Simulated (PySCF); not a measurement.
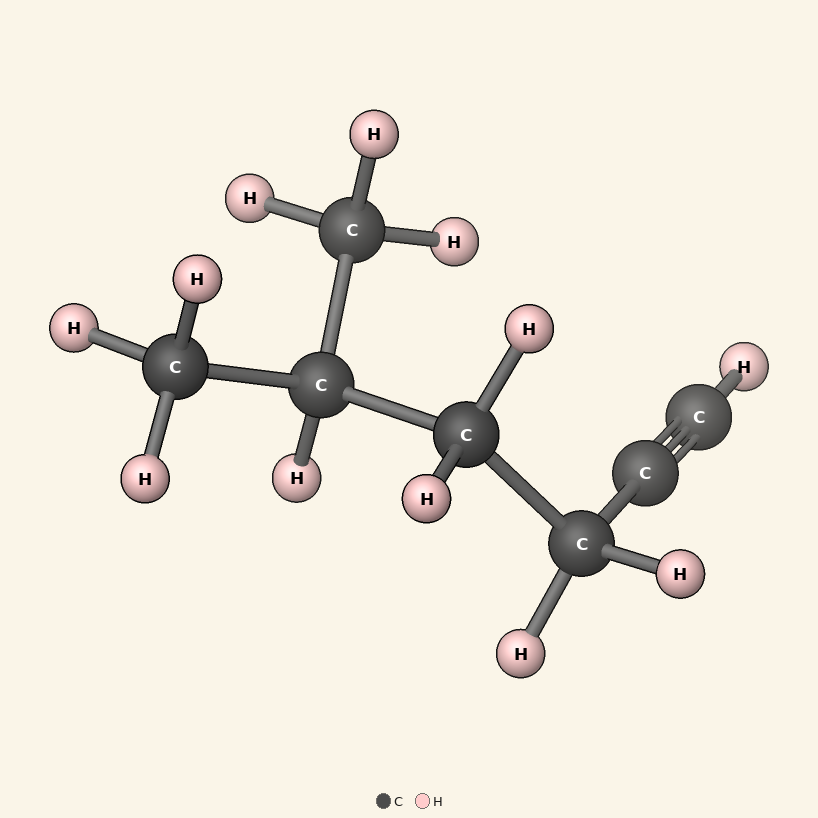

Geometry: an image of a reaction path computed with GFN2-xTB, not a minimum. Level of theory: PBE0/pcSseg-1, gas phase (PySCF 2.14.0).

What is the dipole moment?

0.65 D.

Give the HOMO energy (Kohn–Sham orbital) at this level.

−7.59 eV.

Give the HOMO–LUMO gap at this level.

8.63 eV.

The PBE0/pcSseg-1 NMR shielding run behind this (19 atoms in its input) took 45 s on one thread of Arm Neoverse N1, with a peak memory of 0.84 GiB. The host was shared with other jobs, which can slow a run.
